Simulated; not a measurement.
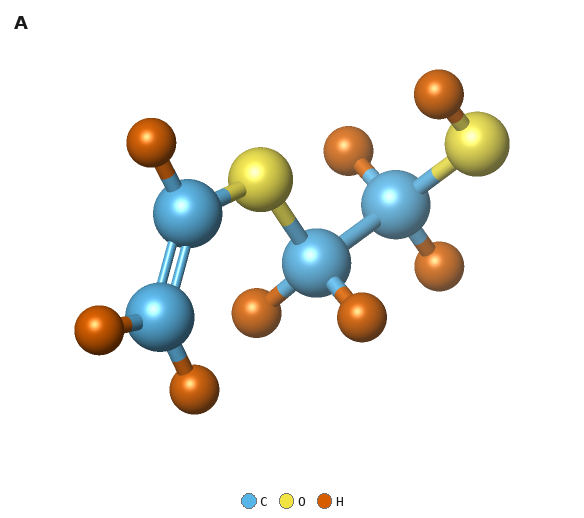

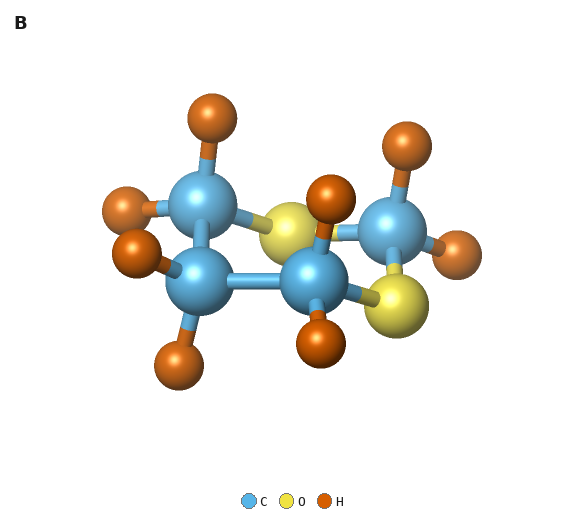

2 stationary structures of one formula. Geometries: PBE0-D4/def2-TZVP. Electronic energies: r2SCAN-D4/def2-TZVPP, without zero-point energy. No frequency run is at hand to confirm each as a minimum. Each is one conformer, not always the lowest.

Are they conformers, stereoisomers or constitutional isomers?

Answer. They are constitutional isomers of C4H8O2: A `C=COCCO`, B `C1COCOC1`.

Which structure is the most stable?

Answer. B is lowest; A lies 0.553 eV above it.

Run times: of two timed runs behind this (r2SCAN-D4/def2-TZVPP single point), the shorter took 2 s of wall time and the longer 2.2 s, on one NVIDIA H100 GPU, with 2 threads of AMD EPYC 7R13. Shared hosts and GPUs; development build.
